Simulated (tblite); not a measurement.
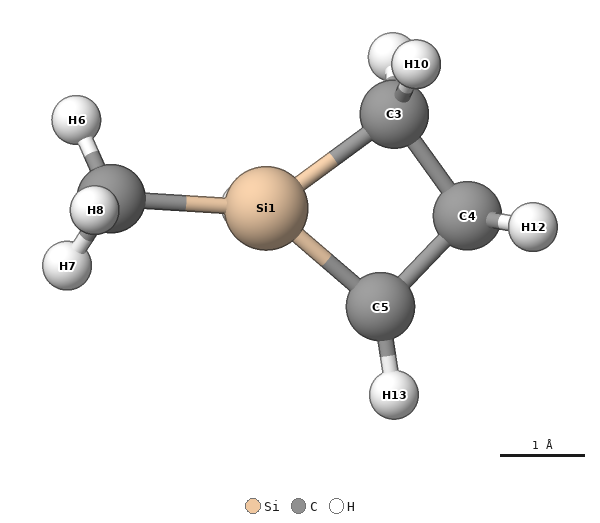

**Figure 1.** The starting structure (ball-and-stick view, seen on its broad side; atoms are numbered from 1 in the order of the input). Bond lengths as drawn: C–C 1.51 to 1.52 Å, C–H 1.07 to 1.11 Å, C–Si 1.83 to 1.92 Å and H–Si 1.44 Å.

C$_{4}$H$_{8}$Si (charge +1): geometry relaxation (part 1 of 3)

System: C$_{4}$H$_{8}$Si, charge +1, multiplicity 2.
Method: GFN2-xTB geometry optimisation, gas phase (tblite 0.8.0).

Output:
```
step      E/eV     max force
  0    -373.79810    5.763
  1    -374.47469    3.228
  2    -374.80117    2.892
  3    -375.01114    1.460
  4    -375.23333    1.300
  5    -375.31399    0.835
  6    -375.37705    0.619
  7    -375.43134    0.627
  8    -375.47037    0.517
  9    -375.49563    0.406
 10    -375.51752    0.467
 11    -375.55978    0.765
 12    -375.63824    1.908
 13    -375.71501    1.197
 14    -375.80344    0.679
 15    -375.83895    0.564
 16    -375.86814    0.536
 17    -375.88902    0.365
 18    -375.92172    0.401
 19    -375.94045    0.452
 20    -375.95896    0.304
 21    -375.96610    0.227
 22    -375.97322    0.243
 23    -375.97956    0.236
 24    -375.98575    0.201
 25    -375.99035    0.176
 26    -375.99364    0.151
 27    -375.99648    0.140
 28    -375.99952    0.156
 29    -376.00261    0.133
 30    -376.00515    0.125
 31    -376.00720    0.112
 32    -376.00939    0.123
 33    -376.01197    0.129
 34    -376.01485    0.126
 35    -376.01784    0.121
 36    -376.02088    0.127
 37    -376.02408    0.141
 38    -376.02741    0.169
 39    -376.03052    0.151
 40    -376.03335    0.132
 41    -376.03602    0.128
 42    -376.03868    0.124
 43    -376.04149    0.120
 44    -376.04417    0.144
 45    -376.04686    0.187
 46    -376.04950    0.185
 47    -376.05298    0.180
 48    -376.05807    0.202
 49    -376.06510    0.326
 50    -376.07389    0.484
 51    -376.09360    0.907
 52    -376.13047    0.658
 53    -376.16893    1.077
 54    -376.26797    1.040
 55    -376.29220    0.822
 56    -376.32311    1.047
 57    -376.35846    0.579
 58    -376.38477    0.535
 59    -376.40735    1.043
 60    -376.43554    0.454
 61    -376.46980    0.607
 62    -376.51538    0.552
 63    -376.55136    0.608
 64    -376.58237    0.637
 65    -376.64139    0.771
 66    -376.68707    0.670
 67    -376.73578    0.486
 68    -376.76026    0.469
 69    -376.77594    0.516
 70    -376.78698    0.316
 71    -376.79582    0.223
 72    -376.80446    0.262
 73    -376.80983    0.281
 74    -376.81613    0.208
 75    -376.82304    0.191
 76    -376.82564    0.156
 77    -376.82786    0.114
 78    -376.82915    0.083
 79    -376.83027    0.104
 80    -376.83145    0.114
 81    -376.83239    0.064
 82    -376.83302    0.043
 83    -376.83332    0.054
 84    -376.83361    0.058
 85    -376.83393    0.041
 86    -376.83419    0.031
 87    -376.83434    0.028
 88    -376.83444    0.026
 89    -376.83459    0.033
 90    -376.83487    0.044
 91    -376.83538    0.060
 92    -376.83606    0.058
 93    -376.83671    0.046
 94    -376.83716    0.051
 95    -376.83752    0.053
 96    -376.83801    0.070
 97    -376.83868    0.075
 98    -376.83950    0.086
 99    -376.84043    0.098
100    -376.84154    0.103
101    -376.84303    0.096
102    -376.84526    0.135
103    -376.84794    0.174
104    -376.85125    0.193
105    -376.85465    0.183
106    -376.86026    0.195
107    -376.86430    0.176
108    -376.86814    0.220
109    -376.87089    0.245
110    -376.87458    0.168
111    -376.87640    0.160
112    -376.87770    0.140
113    -376.87927    0.145
114    -376.88144    0.124
115    -376.88308    0.172
116    -376.88535    0.144
117    -376.88887    0.190
118    -376.89419    0.285
119    -376.90125    0.289
120    -376.90609    0.391
121    -376.91294    0.269
122    -376.90273    0.686
123    -376.91799    0.139
124    -376.91907    0.086
125    -376.91989    0.079
126    -376.92079    0.116
127    -376.92156    0.093
128    -376.92231    0.094
129    -376.92270    0.032
130    -376.92308    0.053
131    -376.92348    0.053
132    -376.92369    0.050
133    -376.92398    0.038
134    -376.92428    0.048
135    -376.92452    0.040
136    -376.92466    0.037
137    -376.92472    0.022
138    -376.92476    0.023
139    -376.92481    0.020
140    -376.92486    0.019
141    -376.92493    0.020
142    -376.92504    0.031
143    -376.92514    0.037
144    -376.92532    0.038
145    -376.92554    0.039
146    -376.92576    0.041
147    -376.92592    0.022
148    -376.92599    0.017
149    -376.92601    0.012
150    -376.92603    0.009
```

Trajectory as extended XYZ (Å, eV, eV/Å), 37 of the 151 frames kept, from step=0 to step=150:
```
13
Properties=species:S:1:pos:R:3:forces:R:3 step=0 energy=-373.79810
Si   -0.2062    0.3231    0.7719   -1.8790  -0.6700  -0.4770
C    -1.9988    0.1180    1.3361    0.2470   0.6650   1.7250
C     0.8648    1.4332   -0.3674    1.0510   0.7810  -0.9130
C     2.1012    0.6355    0.0036   -3.4540  -0.8770   4.5290
C     1.4824   -0.3550    0.9670    2.9570   1.6420  -2.0700
H    -2.7053    0.5001    0.6155   -0.0560   0.1830  -0.1690
H    -2.2225   -0.9376    1.5127    0.1460   0.1730  -0.0460
H    -2.1485    0.6454    2.3038   -0.2760  -0.2900  -0.5170
H     0.6258    1.3933   -1.4337   -0.0820  -0.0140   0.1940
H     0.9027    2.4891   -0.0940    0.3320  -0.0320  -0.1700
H    -0.4350   -0.6151   -0.3007    0.1160  -0.9380  -1.1290
H     2.8792    1.2103    0.5026    0.6390  -0.5430  -0.9890
H     1.9898   -1.1333    1.5016    0.2590  -0.0820   0.0320
13
Properties=species:S:1:pos:R:3:forces:R:3 step=4 energy=-375.23333
Si   -0.2936    0.2424    0.6582    0.1280  -0.4440  -0.3520
C    -2.0104    0.1491    1.4075    0.2410   0.1440   0.0030
C     0.8663    1.4774   -0.3769   -0.5590   0.1410   0.4210
C     1.9519    0.7335    0.2839    0.4910  -0.5770  -0.0860
C     1.5632   -0.3613    0.9468   -1.0450   0.7710   0.0630
H    -2.6868    0.5116    0.6361   -0.1620   0.1600   0.1370
H    -2.2101   -0.9135    1.5209   -0.1100  -0.0320   0.2460
H    -2.1988    0.6617    2.3394   -0.0680   0.0810   0.1220
H     0.6434    1.3883   -1.4443    0.5140  -0.0280   0.2420
H     0.9427    2.5194   -0.1101   -0.1480   0.3900  -0.1240
H    -0.4151   -0.7177   -0.4252    0.1010  -0.5030  -0.6270
H     2.9427    1.1522    0.3874    0.2020   0.1420  -0.1480
H     2.0341   -1.1361    1.4952    0.4140  -0.2450   0.1020
13
Properties=species:S:1:pos:R:3:forces:R:3 step=8 energy=-375.47037
Si   -0.3223    0.1455    0.5709   -0.0550  -0.2890  -0.0280
C    -1.9964    0.1653    1.4213   -0.1550  -0.0830  -0.0660
C     0.8410    1.5015   -0.3191    0.4960  -0.0200  -0.1430
C     1.9530    0.7320    0.3169   -0.1930   0.3410  -0.0910
C     1.4953   -0.3237    1.0074    0.3360  -0.1530   0.0010
H    -2.7007    0.5388    0.6750   -0.0900   0.0590   0.1110
H    -2.2233   -0.8943    1.5652   -0.1140   0.0790   0.1490
H    -2.2071    0.6786    2.3593    0.3790   0.0450  -0.1340
H     0.7296    1.3857   -1.3994    0.1260   0.0080   0.0880
H     0.9198    2.5737   -0.1286   -0.2280  -0.1780   0.1500
H    -0.3921   -0.8204   -0.5577    0.0440   0.0610  -0.0790
H     2.9678    1.1443    0.3331   -0.3130  -0.1170   0.0820
H     2.0649   -1.1198    1.4747   -0.2320   0.2460  -0.0390
13
Properties=species:S:1:pos:R:3:forces:R:3 step=12 energy=-375.63824
Si   -0.3505   -0.1248    0.4951   -0.4750  -0.3880   0.3390
C    -2.0096    0.1557    1.3957    0.3570  -0.0460   0.1680
C     0.9530    1.5483   -0.3193   -1.2350   0.9540  -0.4490
C     1.9176    0.7943    0.3497    0.5580  -1.4000   1.1700
C     1.4536   -0.2867    1.0136   -0.3980   0.5930  -0.7130
H    -2.7746    0.5966    0.7543    0.1000  -0.1570  -0.0810
H    -2.3064   -0.8564    1.6818   -0.2500   0.0730  -0.0990
H    -2.0288    0.7307    2.3307    0.3940   0.0010  -0.2760
H     0.8703    1.3740   -1.3626   -0.2740  -0.0900  -0.8420
H     0.7944    2.5841   -0.0701   -0.0620   0.1790   0.1780
H    -0.3561   -0.8963   -0.7539   -0.2690   0.1550  -0.1200
H     2.9182    1.1182    0.3250    1.2620   0.3370   0.1990
H     2.0484   -1.0306    1.4789    0.2910  -0.2120   0.5260
13
Properties=species:S:1:pos:R:3:forces:R:3 step=17 energy=-375.88902
Si   -0.3937   -0.2770    0.4990    0.1520   0.0580  -0.2890
C    -1.9968    0.1274    1.3908    0.0080  -0.1510   0.0900
C     0.9655    1.5894   -0.3611    0.0550  -0.0550  -0.0430
C     1.9387    0.7998    0.3702    0.1030   0.1650   0.0370
C     1.4225   -0.2801    0.9806    0.2630   0.1190   0.0440
H    -2.7771    0.5928    0.7817    0.2470  -0.0560  -0.1140
H    -2.3939   -0.8293    1.7336   -0.1550   0.0210   0.1100
H    -1.8573    0.7552    2.2686    0.0780   0.0530   0.0870
H     0.8975    1.3857   -1.4269   -0.1180   0.2710   0.2140
H     0.7046    2.5870   -0.0137    0.0630  -0.3040  -0.1910
H    -0.3890   -0.8827   -0.8261   -0.3120  -0.0890  -0.1440
H     2.9821    1.1248    0.3852   -0.2270  -0.1600   0.1310
H     2.0264   -0.9859    1.5371   -0.1580   0.1270   0.0690
13
Properties=species:S:1:pos:R:3:forces:R:3 step=21 energy=-375.96610
Si   -0.3835   -0.3129    0.4544   -0.0010  -0.0100  -0.0480
C    -1.9672    0.0907    1.4077    0.1060   0.0110  -0.1330
C     0.9750    1.5773   -0.3713    0.0510   0.0300  -0.0430
C     1.9591    0.8181    0.3720   -0.0680  -0.0800   0.0160
C     1.4294   -0.2575    0.9726   -0.1630  -0.1280   0.0320
H    -2.7080    0.5727    0.7642    0.1220   0.0550  -0.0380
H    -2.4599   -0.8123    1.7782    0.2060   0.0630   0.0730
H    -1.7743    0.7610    2.2480   -0.0470  -0.1040   0.0290
H     0.8762    1.4464   -1.4364    0.0420  -0.0950  -0.0670
H     0.6773    2.5511   -0.0239   -0.0160   0.0970   0.1380
H    -0.4845   -0.8949   -0.8832   -0.1370  -0.0300   0.0100
H     2.9995    1.1135    0.4482   -0.0690   0.1040   0.0090
H     1.9906   -0.9460    1.5884   -0.0270   0.0870   0.0230
13
Properties=species:S:1:pos:R:3:forces:R:3 step=25 energy=-375.99035
Si   -0.3844   -0.3347    0.4197   -0.0360  -0.0550   0.0100
C    -1.9361    0.0851    1.3962   -0.0350   0.0730   0.0880
C     0.9854    1.5866   -0.3804   -0.1090  -0.0150   0.0100
C     1.9445    0.8129    0.3809   -0.0430   0.0660  -0.0520
C     1.4060   -0.2641    0.9727    0.0960   0.0420  -0.0350
H    -2.6608    0.5816    0.7495   -0.0330   0.0110  -0.0050
H    -2.4330   -0.7946    1.8081    0.1040  -0.0760  -0.1200
H    -1.7509    0.7425    2.2455    0.1070   0.0790  -0.0010
H     0.8868    1.4481   -1.4467    0.0620   0.0110   0.0350
H     0.6682    2.5490   -0.0025    0.0520  -0.0610  -0.0350
H    -0.5479   -0.9143   -0.9099   -0.0540  -0.0270  -0.0140
H     2.9791    1.1278    0.4713   -0.0700   0.0280   0.0770
H     1.9728   -0.9188    1.6145   -0.0410  -0.0750   0.0430
13
Properties=species:S:1:pos:R:3:forces:R:3 step=29 energy=-376.00261
Si   -0.3862   -0.3551    0.4061    0.0550   0.0460  -0.0510
C    -1.9191    0.0952    1.3991    0.0920  -0.0250  -0.0810
C     0.9703    1.5810   -0.3861    0.0230  -0.0770   0.0190
C     1.9302    0.8177    0.3785    0.0210  -0.0640   0.1150
C     1.4056   -0.2690    0.9640   -0.1040  -0.0680  -0.0010
H    -2.6411    0.5880    0.7440   -0.0390   0.0010   0.1190
H    -2.3955   -0.8009    1.7980   -0.0150   0.0230  -0.0200
H    -1.7102    0.7511    2.2434    0.0110   0.0410  -0.0050
H     0.9016    1.4520   -1.4535   -0.0210   0.0210  -0.0290
H     0.6700    2.5399    0.0042   -0.0450   0.0600  -0.0650
H    -0.5998   -0.9266   -0.9216    0.0050  -0.0310   0.0220
H     2.9532    1.1492    0.5070    0.0050   0.0810   0.0370
H     1.9505   -0.9154    1.6359    0.0130  -0.0070  -0.0590
13
Properties=species:S:1:pos:R:3:forces:R:3 step=33 energy=-376.01197
Si   -0.3851   -0.3661    0.3742   -0.0630   0.0690  -0.0240
C    -1.8911    0.1039    1.3928   -0.0720   0.0260   0.0550
C     0.9624    1.5701   -0.3816    0.0140   0.0850  -0.0190
C     1.9167    0.8162    0.4027   -0.0300   0.0710  -0.0550
C     1.3905   -0.2839    0.9621    0.1230   0.0190  -0.0120
H    -2.6397    0.5978    0.7715   -0.0060   0.0250  -0.0010
H    -2.3643   -0.7972    1.7869    0.0170   0.0490   0.0540
H    -1.6765    0.7641    2.2371    0.0510  -0.0940  -0.0730
H     0.9182    1.4557   -1.4541   -0.0130  -0.0540   0.0300
H     0.6625    2.5420   -0.0120   -0.0180  -0.0610  -0.0410
H    -0.6318   -0.9555   -0.9376    0.0380  -0.0300  -0.0150
H     2.9289    1.1809    0.5404   -0.0380  -0.0130   0.1070
H     1.9389   -0.9209    1.6367   -0.0030  -0.0910  -0.0050
13
Properties=species:S:1:pos:R:3:forces:R:3 step=38 energy=-376.02741
Si   -0.3918   -0.3828    0.3076    0.0120  -0.0390  -0.0200
C    -1.8572    0.1194    1.3776    0.0540  -0.0360  -0.0280
C     0.9618    1.5707   -0.3916   -0.0670  -0.0800   0.0240
C     1.8892    0.8341    0.4355    0.0030  -0.0280   0.0580
C     1.3842   -0.3065    0.9356   -0.1530   0.0300  -0.0660
H    -2.6443    0.6334    0.8245    0.0820  -0.0060  -0.0560
H    -2.3131   -0.7708    1.8099   -0.0170  -0.0050   0.0480
H    -1.5523    0.7631    2.1998   -0.0060   0.0560   0.0920
H     0.9453    1.4339   -1.4610   -0.0140  -0.0660   0.0100
H     0.6188    2.5323   -0.0447    0.0210   0.0800  -0.0170
H    -0.6792   -1.0132   -0.9796    0.0820   0.0340   0.0230
H     2.8626    1.2445    0.6742    0.0280   0.0050   0.0570
H     1.9056   -0.9511    1.6313   -0.0260   0.0550  -0.1260
13
Properties=species:S:1:pos:R:3:forces:R:3 step=42 energy=-376.03868
Si   -0.4021   -0.3829    0.2760   -0.0420  -0.0480   0.0640
C    -1.8414    0.1251    1.3783    0.0320   0.0260   0.0930
C     0.9437    1.5655   -0.3835    0.0710   0.1010   0.0130
C     1.8736    0.8486    0.4600   -0.0410   0.0130  -0.0340
C     1.3622   -0.3079    0.9154    0.0870  -0.0240  -0.0190
H    -2.6290    0.6491    0.8320    0.0800  -0.0570   0.0290
H    -2.2944   -0.7571    1.8348   -0.0170   0.0280  -0.0690
H    -1.5179    0.7649    2.2038   -0.0110   0.0170  -0.0800
H     0.9521    1.3971   -1.4506   -0.0660  -0.0400   0.0670
H     0.6120    2.5470   -0.0735    0.0300  -0.0140  -0.0450
H    -0.6585   -1.0395   -1.0002    0.0160   0.0300  -0.0390
H     2.8382    1.2626    0.7388   -0.1090  -0.0080  -0.0010
H     1.8911   -0.9654    1.5876   -0.0290  -0.0250   0.0210
13
Properties=species:S:1:pos:R:3:forces:R:3 step=46 energy=-376.04950
Si   -0.4140   -0.4186    0.2248    0.1020  -0.0450  -0.0330
C    -1.7844    0.1382    1.3844    0.0040  -0.0340  -0.0820
C     0.9419    1.5760   -0.3835   -0.0350  -0.0130   0.0010
C     1.8278    0.8703    0.4985    0.0310  -0.0360   0.0260
C     1.3460   -0.3331    0.8665    0.0180  -0.0010   0.0790
H    -2.5794    0.6684    0.8640   -0.0340   0.0580  -0.0450
H    -2.2467   -0.7287    1.8523   -0.0260  -0.0330   0.0770
H    -1.4091    0.7843    2.1781    0.0030   0.0090   0.0230
H     0.9484    1.3391   -1.4342   -0.0940  -0.0140  -0.0160
H     0.5958    2.5609   -0.1235    0.0770   0.1660  -0.0280
H    -0.6802   -1.0772   -1.0482   -0.0280   0.0320  -0.0180
H     2.7391    1.3199    0.8838   -0.1100  -0.0300  -0.0260
H     1.8442   -0.9924    1.5560    0.0930  -0.0590   0.0400
13
Properties=species:S:1:pos:R:3:forces:R:3 step=50 energy=-376.07389
Si   -0.3950   -0.4732    0.1745   -0.1510  -0.2710   0.1220
C    -1.7018    0.1405    1.3858   -0.1130   0.0400  -0.0450
C     0.9347    1.6091   -0.3774    0.0770  -0.0310  -0.0140
C     1.7459    0.8889    0.5406   -0.0460   0.1980   0.0500
C     1.3498   -0.3837    0.8253   -0.1280   0.0150   0.0300
H    -2.4779    0.6942    0.8591   -0.1340  -0.0110  -0.0020
H    -2.1915   -0.6999    1.8872    0.0720   0.1380  -0.0460
H    -1.3101    0.8128    2.1585    0.0640  -0.2040  -0.1310
H     0.8504    1.2337   -1.3907   -0.1560   0.1730   0.2060
H     0.6573    2.6512   -0.2218    0.3440  -0.3300  -0.0860
H    -0.7077   -1.0891   -1.1120   -0.0460   0.0360   0.0400
H     2.5518    1.3842    1.0668    0.0480   0.0440   0.0460
H     1.8239   -1.0616    1.5234    0.1700   0.2010  -0.1690
13
Properties=species:S:1:pos:R:3:forces:R:3 step=54 energy=-376.26797
Si   -0.3780   -0.6904    0.2727   -0.2330   0.2990   0.4040
C    -1.7149    0.0865    1.3584    0.2020   0.1550  -0.1760
C     0.9863    1.6535   -0.3814    0.0180   0.3590  -0.1350
C     1.6602    0.9186    0.5444    0.6200  -0.5850   0.5960
C     1.3395   -0.4213    0.8526    0.3780   0.4810  -0.1890
H    -2.4245    0.6607    0.7705   -0.1680  -0.0090  -0.1650
H    -2.2728   -0.6440    1.9109   -0.3700  -0.4590   0.2260
H    -1.3164    0.7747    2.1031    0.2330  -0.0040  -0.0040
H     0.5324    1.2316   -1.2598   -0.2010  -0.0620   0.1480
H     0.9572    2.7246   -0.3373    0.3360   0.2030  -0.0990
H    -0.6938   -0.9410   -1.1106   -0.1960  -0.4480  -0.2890
H     2.4771    1.3888    1.1131   -0.4750  -0.1120  -0.1470
H     1.9773   -1.0353    1.4824   -0.1460   0.1830  -0.1700
13
Properties=species:S:1:pos:R:3:forces:R:3 step=58 energy=-376.38477
Si   -0.3893   -0.7278    0.2809   -0.0760   0.2400  -0.0930
C    -1.7261    0.0731    1.3511    0.1360  -0.0460  -0.1620
C     1.0142    1.6778   -0.3640   -0.3190  -0.1900  -0.3220
C     1.6479    0.9378    0.5808    0.0470  -0.0270   0.0520
C     1.3366   -0.4082    0.8408   -0.0200   0.0190  -0.1060
H    -2.4242    0.6555    0.7475   -0.0160  -0.0600   0.0110
H    -2.3052   -0.6269    1.9349   -0.2310  -0.3040   0.0590
H    -1.2696    0.7445    2.0754    0.0810   0.1340   0.0330
H     0.3943    1.2350   -1.1420    0.2100   0.1510   0.3570
H     1.1197    2.7323   -0.4506    0.3020   0.4410   0.0130
H    -0.6961   -0.9748   -1.1313   -0.0990  -0.4080   0.1930
H     2.4016    1.4139    1.1911    0.1690   0.0060  -0.0190
H     2.0258   -1.0251    1.4045   -0.1860   0.0440  -0.0160
13
Properties=species:S:1:pos:R:3:forces:R:3 step=63 energy=-376.55136
Si   -0.4301   -0.7041    0.2896    0.3030  -0.1740   0.2950
C    -1.8005    0.0305    1.3487   -0.2080  -0.1630   0.0550
C     1.0562    1.7766   -0.3254    0.4140  -0.3490   0.2770
C     1.6844    0.9800    0.5876    0.3130   0.2890  -0.3320
C     1.2974   -0.3370    0.8601    0.0170   0.1280  -0.0840
H    -2.5040    0.5853    0.7242    0.0210   0.1050   0.0410
H    -2.4205   -0.7284    1.8581    0.4070   0.3170  -0.0380
H    -1.3616    0.7250    2.0819   -0.3150  -0.2690  -0.0710
H     0.2855    1.3961   -0.9681   -0.1720   0.1990   0.0020
H     1.4602    2.7410   -0.5083   -0.0640   0.5500  -0.2260
H    -0.7846   -1.2101   -1.0318    0.0340  -0.1900   0.0500
H     2.5921    1.3837    1.0379   -0.2500  -0.2220   0.0590
H     2.0550   -0.9315    1.3645   -0.4990  -0.2210  -0.0280
13
Properties=species:S:1:pos:R:3:forces:R:3 step=67 energy=-376.73578
Si   -0.4327   -0.6948    0.3556   -0.2200  -0.0230  -0.1290
C    -1.8985   -0.0228    1.3331    0.0400   0.1210  -0.1270
C     1.1704    1.8919   -0.3249    0.1430  -0.1420  -0.1680
C     1.8343    1.0178    0.4775   -0.2630  -0.2540   0.2720
C     1.2849   -0.2251    0.8392   -0.0220   0.0380  -0.3710
H    -2.6026    0.5517    0.7363   -0.0400  -0.0450  -0.3130
H    -2.4874   -0.7936    1.8177    0.0070  -0.2090   0.0890
H    -1.5606    0.6705    2.0949    0.1490   0.0690   0.3350
H     0.2669    1.5598   -0.8309    0.1830   0.4260   0.1470
H     1.5923    2.8560   -0.5407   -0.1560   0.0530  -0.1350
H    -0.7530   -1.4492   -0.8677    0.0930   0.0330   0.2520
H     2.7979    1.2857    0.8924   -0.0410  -0.0080  -0.0510
H     1.9177   -0.9407    1.3366    0.1280  -0.0580   0.1980
13
Properties=species:S:1:pos:R:3:forces:R:3 step=71 energy=-376.79582
Si   -0.4504   -0.6829    0.3583   -0.0960  -0.0400  -0.0360
C    -1.9212   -0.0177    1.3266   -0.0210  -0.0500   0.0300
C     1.2301    1.9219   -0.3357   -0.0570   0.1530  -0.0430
C     1.8527    1.0189    0.4708    0.0060   0.0480  -0.1780
C     1.2767   -0.2141    0.7950    0.0460  -0.1630   0.0910
H    -2.6284    0.5282    0.6963    0.0550  -0.0740   0.0380
H    -2.4682   -0.8508    1.7782   -0.0260   0.1200  -0.0140
H    -1.6132    0.6521    2.1337   -0.0280  -0.0320  -0.0330
H     0.2728    1.6837   -0.7840    0.1250   0.1780   0.0510
H     1.6630    2.8842   -0.5557   -0.0350  -0.1050  -0.0370
H    -0.7974   -1.5540   -0.7658    0.1070   0.0330   0.0850
H     2.8456    1.2603    0.8342   -0.1220  -0.1310   0.0790
H     1.8675   -0.9227    1.3669    0.0470   0.0640  -0.0320
```

Time and hardware: the GFN2-xTB geometry optimisation behind this (13 atoms in its input) needed 0.84 s on one thread of Arm Neoverse V1. The host was shared with other jobs.
